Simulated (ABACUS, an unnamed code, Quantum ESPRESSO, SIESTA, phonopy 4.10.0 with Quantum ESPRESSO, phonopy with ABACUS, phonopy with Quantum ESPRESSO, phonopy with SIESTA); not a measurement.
# KH3Pb (Pm-3m): zone-centre modes from displaced atoms

Aim: the zone-centre modes of KH3Pb (Pm-3m) from the forces on displaced atoms, in more than one program.

Calculated with Quantum ESPRESSO 7.5; DFT LDA, scalar-relativistic, plane waves, PseudoDojo norm-conserving pseudopotentials (first level).

The structure was built from a prototype and need not be the compound's stable phase.

## 1. Set-up

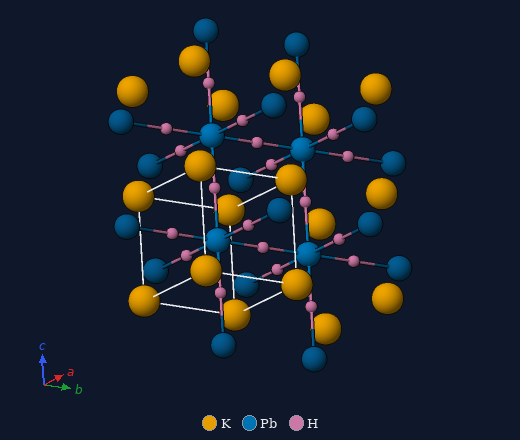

The starting structure, seen from a free direction (potassium orange, lead blue, hydrogen pink). 1×2×2 cells are drawn. Some periodic images of atoms are drawn too.

## 2. A probe with smearing

A cheap run with smearing and empty bands tells whether the crystal has a gap, which sets the smearing width and the k meshes later on.

This step: DFT LDA, scalar-relativistic, plane waves, PAW; PAW set soft_1 (unnamed code).

Input file input.yaml:

```yaml
crystal:
  lattice:
    - [4.9784, 0.0, 0.0]
    - [0.0, 4.9784, 0.0]
    - [0.0, 0.0, 4.9784]
  atoms:
    - { symbol: K, position: [0.0, 0.0, 0.0] }
    - { symbol: Pb, position: [0.5, 0.5, 0.5] }
    - { symbol: H, position: [0.5, 0.5, 0.0] }
    - { symbol: H, position: [0.5, 0.0, 0.5] }
    - { symbol: H, position: [0.0, 0.5, 0.5] }
kpoints:
  mp_grid: { grid: [4, 4, 4] }
hamiltonian:
  xc: lda
  pseudopotentials: { kind: paw, paw: { folder: soft_1 }, xc_functional: pbe }
scf:
  occupations: { method: gaussian, width: 0.1 }
output:
  forces: true
  stress: true
  eigenvalues: true
```

Started as:

```sh
$ dft run input.yaml --threads 2 --pin off --max-ram 5120MiB --backend cpu --events-out ev --progress --plain --runs-dir out
```

Numbers of over 12 decimals in the logs are rounded to 6 here.

What it wrote:

```text
Engine: dft, x86_64-unknown-linux-gnu
Pseudopotentials: kind: paw
Pseudopotential: K, paw, valence charge 9, recommended cutoff 420 eV (normal), soft_1/K.paw
Pseudopotential: Pb, paw, valence charge 14, recommended cutoff 420 eV (normal), soft_1/Pb.paw
Pseudopotential: H, paw, valence charge 1, recommended cutoff 420 eV (normal), soft_1/H.paw
Functional definition: SPW92
  exchange = slater_x
  correlation = pw_c
Crystal: 5 atoms, lattice volume = 123.387 Å³
Basis set: ecut = 420 eV, 2469 PW (Γ)
Bands: 18, of which v1, the nominal top of the filled ones, is band 13 counted from 1 (12 counted from 0)
Symmetry: 48 space group operations
Space group: Pm-3m (ITA 221), of the structure as read, at distance tolerance 5.0e-5 Å
k-points: 10 of 64
Non-local potential: K, projectors of the file, l = 0: 3, l = 1: 2, l = 2: 2
Non-local potential: Pb, projectors of the file, l = 0: 2, l = 1: 2, l = 2: 2, l = 3: 1
[...]
--- Forces (eV/Å), atoms counted from 1 ---
  atom   1  K     -0.00000000     0.00000000     0.00000000
  atom   2  Pb     0.00000000    -0.00000000     0.00000000
  atom   3  H     -0.00000000    -0.00000000    -0.00000000
  atom   4  H     -0.00000000     0.00000000     0.00000000
  atom   5  H      0.00000000    -0.00000000     0.00000000
  max |Σ_I F_I| component: 5.89e-29 eV/Å
--- Stress (GPa, compression-positive) ---
       -4.954560      -0.000000      -0.000000
       -0.000000      -4.954560       0.000000
        0.000000       0.000000      -4.954560
  P = ⅓ Tr σ = -4.9546 GPa (-49.546 kbar)
--- Band table (eV; the first three rows and the last of 10) ---
  k-point 0: bands = [... 9 lower, -6.3429, 1.2867, 1.2867, 2.1653, 3.1936, 3.1936, 3.1936, 7.5088, ... 1 higher]
  k-point 1: bands = [... 9 lower, -6.1860, -0.2109, 1.3680, 2.0603, 3.2874, 3.2874, 5.6208, 6.8460, ... 1 higher]
  k-point 2: bands = [... 9 lower, -6.0031, -1.1392, 1.4561, 2.2891, 3.3878, 3.3878, 5.7075, 6.5370, ... 1 higher]
  k-point 9: bands = [... 9 lower, -5.3468, -0.7610, -0.7610, -0.7610, 5.5576, 5.5576, 5.5576, 7.3090, ... 1 higher]
[key lines of the parts left out:]
SCF converged after 7 iterations
Free energy (F): -13145.790501 eV
Fermi energy:    2.741325 eV
```

Wall time 1 s (2 threads of AMD EPYC 7B13 (Zen 3), shared host); peak memory 0.35 GiB; 1.7 s of CPU time.

Worked out from the results:

| Quantity | Value |
| --- | --- |
| pressure | -4.955 GPa |
| gap on the k-mesh | 0.9045 eV |
| volume per atom | 24.68 Å³ |

A gap of 0.90 eV opens on this mesh, so the crystal is taken as an insulator; the start stands at -5.0 GPa.

## 3. Relaxing the cell, Quantum ESPRESSO LDA

A level has its own equilibrium cell, which is sought here; levels that aren't relaxed below take the first one's cell. Plane waves with PseudoDojo NC potentials: the basis doesn't move with the atoms and converges with the cutoff.

This step: DFT LDA, scalar-relativistic, plane waves, PseudoDojo norm-conserving pseudopotentials (Quantum ESPRESSO 7.5).

Input file relax.py:

```python
import os
import numpy as np
from ase.io import read, write
from ase.calculators.espresso import Espresso, EspressoProfile
from ase.constraints import FixSymmetry
from ase.optimize import BFGS
from ase.filters import FrechetCellFilter

def calculator(label):
    return Espresso(profile=EspressoProfile(command='mpirun -n 2 pw.x -nk 2', pseudo_dir=os.path.abspath('pseudo')), directory=label,
                    pseudopotentials={'K': 'K.upf', 'Pb': 'Pb.upf', 'H': 'H.upf'}, kpts=(6, 6, 6),
                    input_data=dict(ecutwfc=77.0, ecutrho=308.0, occupations='smearing', smearing='gaussian', degauss=0.002, conv_thr=1e-10,
                                    mixing_beta=0.7, electron_maxstep=200, tprnfor=True, tstress=True))

atoms = read('POSCAR')
atoms.set_constraint(FixSymmetry(atoms, symprec=1e-3))
atoms.calc = calculator('relax')
opt = BFGS(FrechetCellFilter(atoms), trajectory='relax.traj')
if not opt.run(fmax=0.002, steps=80):
    raise RuntimeError('relaxation not converged')
print('cell', atoms.cell.cellpar().round(4), 'volume per atom', round(atoms.get_volume() / len(atoms), 4))
```

Input file POSCAR:

```
K  Pb H 
 1.0000000000000000
     4.9783999999999997    0.0000000000000000    0.0000000000000000
     0.0000000000000000    4.9783999999999997    0.0000000000000000
     0.0000000000000000    0.0000000000000000    4.9783999999999997
 K   Pb  H  
   1   1   3
Direct
  0.0000000000000000  0.0000000000000000  0.0000000000000000
  0.5000000000000000  0.5000000000000000  0.5000000000000000
  0.5000000000000000  0.5000000000000000  0.0000000000000000
  0.5000000000000000  0.0000000000000000  0.5000000000000000
  0.0000000000000000  0.5000000000000000  0.5000000000000000
```

Started as:

```sh
$ python relax.py
```

What it wrote:

```text
[clock times left out]
Step          Energy          fmax
BFGS:    0    -2771.620269        0.827914
BFGS:    1    -2771.649419        0.816660
BFGS:    2    -2772.075982        0.597189
BFGS:    3    -2772.352611        0.315010
BFGS:    4    -2772.447008        0.009402
BFGS:    5    -2772.447085        0.002032
BFGS:    6    -2772.447086        0.000000
cell [ 4.4092  4.4092  4.4092 90.     90.     90.    ] volume per atom 17.144
```

Relaxation path:

```tsv
step	energy less that of the first step (eV)	volume (Å³)
1	0.0000	123.39
2	-0.0291	122.51
3	-0.4557	108.66
4	-0.7323	96.37
5	-0.8267	85.48
6	-0.8268	85.77
7	-0.8268	85.72
```

```tsv
conventional cell, symmetrised	before	after	change
a (Å)	4.978	4.409	-11.4 %
b (Å)	4.978	4.409	-11.4 %
c (Å)	4.978	4.409	-11.4 %
volume (Å³/atom)	24.68	17.14	-30.5 %
```

Final coordinates:

```
CELL_PARAMETERS angstrom
4.40921 0.00000 0.00000
0.00000 4.40921 0.00000
0.00000 0.00000 4.40921
ATOMIC_POSITIONS crystal
K 0.00000 0.00000 0.00000
Pb 0.50000 0.50000 0.50000
H 0.50000 0.50000 0.00000
H 0.50000 0.00000 0.50000
H 0.00000 0.50000 0.50000
```

Numbers from this step:

- volume per atom: 17.14 Å³

The cutoff is raised for this step, since the stress converges more slowly than the forces and a low one would shrink the cell.

## 4. Forces on displaced atoms, Quantum ESPRESSO LDA (own cell)

At the zone centre all cells move alike, so single atoms of the unit cell are moved, by 0.01 Å along the few directions that symmetry leaves unlike.

Input file forces.py:

```python
import os
import numpy as np
from ase.io import read, write
from ase.calculators.espresso import Espresso, EspressoProfile
from glob import glob

def calculator(label):
    return Espresso(profile=EspressoProfile(command='mpirun -n 2 pw.x -nk 2', pseudo_dir=os.path.abspath('pseudo')), directory=label,
                    pseudopotentials={'K': 'K.upf', 'Pb': 'Pb.upf', 'H': 'H.upf'}, kpts=(6, 6, 6),
                    input_data=dict(ecutwfc=64.0, ecutrho=256.0, occupations='smearing', smearing='gaussian', degauss=0.002, conv_thr=1e-10,
                                    mixing_beta=0.7, electron_maxstep=200, tprnfor=True, tstress=False))

forces = []
for name in sorted(glob('POSCAR-*')):
    atoms = read(name, format='vasp')
    atoms.calc = calculator(name.replace('POSCAR', 'disp'))
    forces.append(atoms.get_forces())
    print(name, 'energy', round(atoms.get_potential_energy(), 6), 'eV  largest force', round(float(abs(forces[-1]).max()), 5), 'eV/A', flush=True)
np.save('forces.npy', np.array(forces))
```

Input file POSCAR:

```
K  Pb H 
 1.0000000000000000
     4.4092135000000008    0.0000000000000000    0.0000000000000000
     0.0000000000000000    4.4092135000000008    0.0000000000000000
     0.0000000000000000    0.0000000000000000    4.4092135000000008
 K   Pb  H  
   1   1   3
Direct
  0.0000000000000000  0.0000000000000000  0.0000000000000000
  0.5000000000000000  0.5000000000000000  0.5000000000000000
  0.5000000000000000  0.5000000000000000  0.0000000000000000
  0.5000000000000000  0.0000000000000000  0.5000000000000000
  0.0000000000000000  0.5000000000000000  0.5000000000000000
```

Input file displace.py:

```python
import phonopy
from phonopy.interface.calculator import read_crystal_structure, write_supercells_with_displacements

cell, info = read_crystal_structure('POSCAR', interface_mode='vasp')
ph = phonopy.Phonopy(cell, supercell_matrix=[1, 1, 1], primitive_matrix='P')
ph.generate_displacements(distance=0.01)
write_supercells_with_displacements('vasp', ph.supercell, ph.supercells_with_displacements)
ph.save('phonopy_disp.yaml')
print(len(ph.supercells_with_displacements), 'displaced supercells of', len(ph.supercell), 'atoms')
```

Started as:

```sh
$ python displace.py
$ python forces.py
```

What it wrote:

```text
POSCAR-001 energy -2772.442193 eV  largest force 0.00956 eV/A
POSCAR-002 energy -2772.442166 eV  largest force 0.01874 eV/A
POSCAR-003 energy -2772.442292 eV  largest force 0.02413 eV/A
```

The largest force components lie between 0.0096 and 0.024 eV/Å.

## 5. Force constants by phonopy, Quantum ESPRESSO LDA (own cell)

Forces over shifts give the constants, symmetry fills in the rest, and the drift of the forces is removed so that the acoustic modes vanish at Γ.

Input file phonons.py:

```python
import numpy as np
import phonopy

ph = phonopy.load('phonopy_disp.yaml', produce_fc=False, is_nac=False)
f = np.load('forces.npy')
ph.forces = f - f.mean(axis=1, keepdims=True)
ph.produce_force_constants()
ph.symmetrize_force_constants()
ph.run_qpoints([[0, 0, 0]])
print('THz', np.round(ph.qpoints.frequencies[0], 3))
ph.set_irreps([0, 0, 0], degeneracy_tolerance=0.05)
ph.show_irreps()
```

Started as:

```sh
$ python phonons.py
```

What it wrote:

```text
THz [-29.454 -29.454 -29.454  -2.551  -2.551  -2.551  -0.      0.      0.
   1.345   1.345   1.345  10.044  10.044  10.044]

-------------------------------
  Irreducible representations
-------------------------------
q-point: [0. 0. 0.]
Point group: m-3m
Point group at q-point: m-3m

Original rotation matrices:

     1         2         3         4         5         6
 --------  --------  --------  --------  --------  --------
  1  0  0  -1  0  0   0 -1  0   0  1  0  -1  0  0   1  0  0
  0  1  0   0 -1  0   1  0  0  -1  0  0   0 -1  0   0  1  0
  0  0  1   0  0 -1   0  0  1   0  0 -1   0  0  1   0  0 -1

     7         8         9        10        11        12
 --------  --------  --------  --------  --------  --------
  0  1  0   0 -1  0   1  0  0  -1  0  0   0 -1  0   0  1  0
 -1  0  0   1  0  0   0 -1  0   0  1  0  -1  0  0   1  0  0
  0  0  1   0  0 -1   0  0 -1   0  0  1   0  0 -1   0  0  1

    13        14        15        16        17        18
 --------  --------  --------  --------  --------  --------
 -1  0  0   1  0  0   0  1  0   0 -1  0   0  0  1   0  0 -1
  0  1  0   0 -1  0   1  0  0  -1  0  0   1  0  0  -1  0  0
  0  0 -1   0  0  1   0  0 -1   0  0  1   0  1  0   0 -1  0

    19        20        21        22        23        24
 --------  --------  --------  --------  --------  --------
  0  0  1   0  0 -1   0  0  1   0  0 -1   0  0  1   0  0 -1
  0 -1  0   0  1  0  -1  0  0   1  0  0   0  1  0   0 -1  0
  1  0  0  -1  0  0   0 -1  0   0  1  0  -1  0  0   1  0  0

    25        26        27        28        29        30
 --------  --------  --------  --------  --------  --------
  0  0 -1   0  0  1   0  0 -1   0  0  1   0  0 -1   0  0  1
  1  0  0  -1  0  0   0 -1  0   0  1  0  -1  0  0   1  0  0
  0 -1  0   0  1  0  -1  0  0   1  0  0   0  1  0   0 -1  0

    31        32        33        34        35        36
 --------  --------  --------  --------  --------  --------
  0  0 -1   0  0  1   0  1  0   0 -1  0   1  0  0  -1  0  0
[...]
37        38        39        40        41        42
 --------  --------  --------  --------  --------  --------
[...]
43        44        45        46        47        48
 --------  --------  --------  --------  --------  --------
[...]
Transformation matrix:

 1.000  0.000  0.000
 0.000  1.000  0.000
 0.000  0.000  1.000

Rotation matrices after transformation matrix:

     E         i        C4        S4       C4^2       sgh
 --------  --------  --------  --------  --------  --------
[...]
C4        S4       C4^2       sgh       C2        sgd
 --------  --------  --------  --------  --------  --------
[...]
C4^2       sgh       C2        sgd       C3        S6
 --------  --------  --------  --------  --------  --------
[...]
C2        sgd       C3        S6        C4        S4
 --------  --------  --------  --------  --------  --------
[...]
C3        S6        C2        sgd       C3        S6
 --------  --------  --------  --------  --------  --------
[...]
C4        S4        C3        S6        C4        S4
 --------  --------  --------  --------  --------  --------
[...]
0  1  0   0 -1  0   0  0  1   0  0 -1   0  0  1   0  0 -1
  1  0  0  -1  0  0   1  0  0  -1  0  0   0 -1  0   0  1  0

    C3        S6        C2        sgd       C3        S6
 --------  --------  --------  --------  --------  --------
  0 -1  0   0  1  0  -1  0  0   1  0  0   0 -1  0   0  1  0
  0  0  1   0  0 -1   0  0  1   0  0 -1   0  0 -1   0  0  1
 -1  0  0   1  0  0   0  1  0   0 -1  0   1  0  0  -1  0  0

    C2        sgd       C3        S6        C4        S4
 --------  --------  --------  --------  --------  --------
 -1  0  0   1  0  0   0  1  0   0 -1  0   1  0  0  -1  0  0
  0  0 -1   0  0  1   0  0 -1   0  0  1   0  0 -1   0  0  1
  0 -1  0   0  1  0  -1  0  0   1  0  0   0  1  0   0 -1  0

Character table:

  1 ( -29.454): T1u
    ( 3,   0.0) ( 3, 180.0) ( 1,   0.0) ( 1, 180.0) ( 1, 180.0) ( 1,   0.0)
    ( 1,   0.0) ( 1, 180.0) ( 1, 180.0) ( 1,   0.0) ( 1, 180.0) ( 1,   0.0)
    ( 1, 180.0) ( 1,   0.0) ( 1, 180.0) ( 1,   0.0) ( 0,   0.0) ( 0,   0.0)
    ( 1, 180.0) ( 1,   0.0) ( 0,   0.0) ( 0,   0.0) ( 1,   0.0) ( 1, 180.0)
    ( 0,   0.0) ( 0,   0.0) ( 1, 180.0) ( 1,   0.0) ( 0,   0.0) ( 0,   0.0)
    ( 1,   0.0) ( 1, 180.0) ( 0,   0.0) ( 0,   0.0) ( 1,   0.0) ( 1, 180.0)
    ( 0,   0.0) ( 0,   0.0) ( 1, 180.0) ( 1,   0.0) ( 0,   0.0) ( 0,   0.0)
    ( 1, 180.0) ( 1,   0.0) ( 0,   0.0) ( 0,   0.0) ( 1,   0.0) ( 1, 180.0)

  4 (  -2.551): T2u
    ( 3,   0.0) ( 3, 180.0) ( 1, 180.0) ( 1,   0.0) ( 1, 180.0) ( 1,   0.0)
    ( 1, 180.0) ( 1,   0.0) ( 1, 180.0) ( 1,   0.0) ( 1,   0.0) ( 1, 180.0)
    ( 1, 180.0) ( 1,   0.0) ( 1,   0.0) ( 1, 180.0) ( 0,   0.0) ( 0,   0.0)
    ( 1,   0.0) ( 1, 180.0) ( 0,   0.0) ( 0,   0.0) ( 1, 180.0) ( 1,   0.0)
    ( 0,   0.0) ( 0,   0.0) ( 1,   0.0) ( 1, 180.0) ( 0,   0.0) ( 0,   0.0)
    ( 1, 180.0) ( 1,   0.0) ( 0,   0.0) ( 0,   0.0) ( 1, 180.0) ( 1,   0.0)
    ( 0,   0.0) ( 0,   0.0) ( 1,   0.0) ( 1, 180.0) ( 0,   0.0) ( 0,   0.0)
    ( 1,   0.0) ( 1, 180.0) ( 0,   0.0) ( 0,   0.0) ( 1, 180.0) ( 1,   0.0)

  7 (  -0.000): T1u
[...]
10 (   1.345): T1u
[...]
13 (  10.044): T1u
    ( 3,   0.0) ( 3, 180.0) ( 1,   0.0) ( 1, 180.0) ( 1, 180.0) ( 1,   0.0)
    ( 1,   0.0) ( 1, 180.0) ( 1, 180.0) ( 1,   0.0) ( 1, 180.0) ( 1,   0.0)
    ( 1, 180.0) ( 1,   0.0) ( 1, 180.0) ( 1,   0.0) ( 0,   0.0) ( 0,   0.0)
    ( 1, 180.0) ( 1,   0.0) ( 0,   0.0) ( 0,   0.0) ( 1,   0.0) ( 1, 180.0)
    ( 0,   0.0) ( 0,   0.0) ( 1, 180.0) ( 1,   0.0) ( 0,   0.0) ( 0,   0.0)
    ( 1,   0.0) ( 1, 180.0) ( 0,   0.0) ( 0,   0.0) ( 1,   0.0) ( 1, 180.0)
    ( 0,   0.0) ( 0,   0.0) ( 1, 180.0) ( 1,   0.0) ( 0,   0.0) ( 0,   0.0)
    ( 1, 180.0) ( 1,   0.0) ( 0,   0.0) ( 0,   0.0) ( 1,   0.0) ( 1, 180.0)
```

Worked out from the results:

* highest optical zone-centre mode (no LO-TO term): 335.0 cm⁻¹
* lowest optical zone-centre mode: -982.5 cm⁻¹

No LO-TO term; unit eigenvectors of the mass-weighted matrix. The modes at Γ (shares of kinetic energy by element, %) (negative means imaginary):

```tsv
mode	frequency (cm⁻¹)	symmetry	K %	Pb %	H %
1	-982.5	T1u	0	0	100
2	-982.5	T1u	0	0	100
3	-982.5	T1u	0	0	100
4	-85.1	T2u	0	0	100
5	-85.1	T2u	0	0	100
6	-85.1	T2u	0	0	100
7	0.0	T1u	16	83	1
8	0.0	T1u	16	83	1
9	0.0	T1u	16	83	1
10	44.9	T1u	83	15	2
11	44.9	T1u	83	15	2
12	44.9	T1u	83	15	2
13	335.0	T1u	1	2	97
14	335.0	T1u	1	2	97
15	335.0	T1u	1	2	97
```

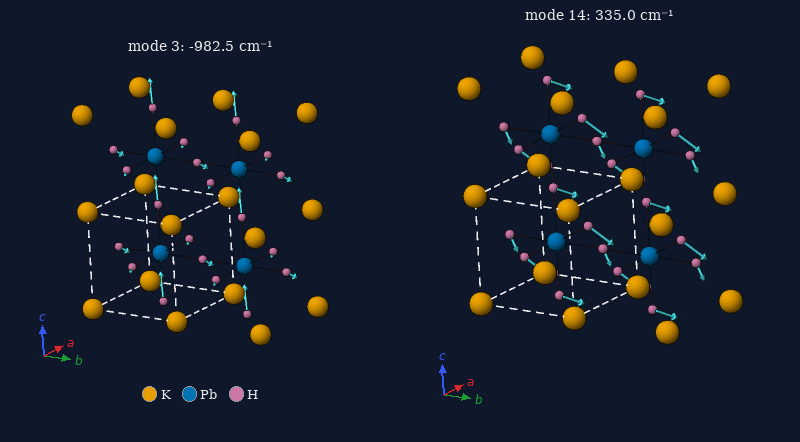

Displacement patterns of modes 3 and 14 at Γ; arrows are exaggerated. 1×2×2 cells are drawn. Some periodic images of atoms are drawn too.

The lowest optical mode at Γ is imaginary, 982i cm⁻¹.

## 6. Forces on displaced atoms, ABACUS LDA

Plane waves with PseudoDojo NC potentials: the basis doesn't move with the atoms and converges with the cutoff.

This step: DFT LDA, scalar-relativistic, plane waves, PseudoDojo norm-conserving pseudopotentials (ABACUS 3.10.1).

Input file forces.py:

```python
import os
import numpy as np
from ase.io import read, write
import re
import subprocess
from ase.calculators.calculator import Calculator, all_changes
from ase.data import atomic_masses, atomic_numbers
from ase.units import Bohr, GPa
from glob import glob

INPUT = """INPUT_PARAMETERS
calculation scf
basis_type pw
dft_functional lda
ecutwfc 64.0
pseudo_dir ../pseudo
smearing_method gauss
smearing_sigma 0.002
scf_thr 1e-10
scf_nmax 200
mixing_type broyden
mixing_beta 0.5
symmetry 1
cal_force 1
cal_stress 0
"""
KPT = "K_POINTS\n0\nGamma\n6 6 6 0 0 0\n"


class Abacus(Calculator):
    implemented_properties = ['energy', 'free_energy', 'forces', 'stress']

    def calculate(self, atoms=None, properties=None, system_changes=all_changes):
        super().calculate(atoms, properties, system_changes)
        a, d = self.atoms, self.directory
        elements = list(dict.fromkeys(a.symbols))
        stru = 'ATOMIC_SPECIES\n' + ''.join(f'{e} {atomic_masses[atomic_numbers[e]]:.4f} {e}.upf\n' for e in elements)
        stru += f'\nLATTICE_CONSTANT\n{1 / Bohr:.10f}\n\nLATTICE_VECTORS\n' + ''.join('%.10f %.10f %.10f\n' % tuple(v) for v in a.cell)
        stru += '\nATOMIC_POSITIONS\nDirect\n'
        for e in elements:
            x = a.get_scaled_positions(wrap=False)[a.symbols == e]
            stru += f'\n{e}\n0.0\n{len(x)}\n' + ''.join('%.10f %.10f %.10f 1 1 1\n' % tuple(v) for v in x)
        os.makedirs(d, exist_ok=True)
        for name, text in (('INPUT', INPUT), ('KPT', KPT), ('STRU', stru)):
            open(f'{d}/{name}', 'w').write(text)
        subprocess.run('abacus > abacus.out', shell=True, cwd=d, check=True)
        log = open(f'{d}/OUT.ABACUS/running_scf.log').read()
        if 'convergence has not been achieved' in log:
            raise RuntimeError('SCF not converged')
        rows = lambda head, n, k: np.array([l.split()[-3:] for l in log.split(head)[-1].split('\n') if len(l.split()) == k and re.search(r'\d\.\d', l)][:n], float)
        self.results['energy'] = self.results['free_energy'] = float(re.findall(r'!FINAL_ETOT_IS\s+(\S+)', log)[-1])
        self.results['forces'] = rows('TOTAL-FORCE (eV/Angstrom)', len(a), 4)
        if 'TOTAL-STRESS' in log:
            self.results['stress'] = -rows('TOTAL-STRESS (KBAR)', 3, 3).flat[[0, 4, 8, 5, 2, 1]] * 0.1 * GPa


def calculator(label):
    return Abacus(directory=label)

forces = []
for name in sorted(glob('POSCAR-*')):
    atoms = read(name, format='vasp')
    atoms.calc = calculator(name.replace('POSCAR', 'disp'))
    forces.append(atoms.get_forces())
    print(name, 'energy', round(atoms.get_potential_energy(), 6), 'eV  largest force', round(float(abs(forces[-1]).max()), 5), 'eV/A', flush=True)
np.save('forces.npy', np.array(forces))
```

POSCAR is that of step 4.

displace.py is that of step 4.

Started as:

```sh
$ python displace.py
$ OMP_NUM_THREADS=2 python forces.py
```

What it wrote:

```text
Info: Local MPI proc number: 1,OpenMP thread number: 2,Total thread number: 2,Local thread limit: 128
POSCAR-001 energy -2772.171441 eV  largest force 0.01018 eV/A
Info: Local MPI proc number: 1,OpenMP thread number: 2,Total thread number: 2,Local thread limit: 128
POSCAR-002 energy -2772.171375 eV  largest force 0.01864 eV/A
Info: Local MPI proc number: 1,OpenMP thread number: 2,Total thread number: 2,Local thread limit: 128
POSCAR-003 energy -2772.171578 eV  largest force 0.0241 eV/A
```

Worked out from the results:

```
net force left over, by displaced cell : 0, 0, 0 eV/Å
```

The largest force components lie between 0.010 and 0.024 eV/Å.

(Part 1 of 2 ends here.)

[Host names and launcher messages were left out of these logs when they were recorded.]

[Logs are printed without paths, hosts, clocks, repeated set-up lines and the standing remarks that a program may print on its own settings, such as how far it seeks lower states.]

[Hosts, paths, dates, database ids (printed as entryN), source tags and the programs' standing remarks are cut or masked in the printed files.]
